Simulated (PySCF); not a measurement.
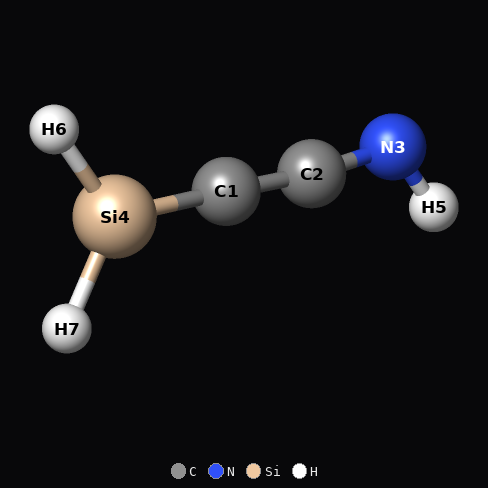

Numbered structure. The geometry was computed by an optimisation with PBE0-D4/def2-TZVP. No frequency run is at hand to confirm it as a minimum.

What are the angles C2–C1–Si4, C1–C2–N3, C2–N3–H5, C1–Si4–H6, C1–Si4–H7, H6–Si4–H7?

```json
{"angle": "C2–C1–Si4", "degrees": "179.1"}
{"angle": "C1–C2–N3", "degrees": "174.3"}
{"angle": "C2–N3–H5", "degrees": "117.9"}
{"angle": "C1–Si4–H6", "degrees": "123.2"}
{"angle": "C1–Si4–H7", "degrees": "123.1"}
{"angle": "H6–Si4–H7", "degrees": "113.7"}
```

The PBE0-D4/def2-TZVP run behind this (7 atoms in its input) took 82 s of wall time on 2 threads of AMD EPYC 7B13. The host was shared with other jobs.
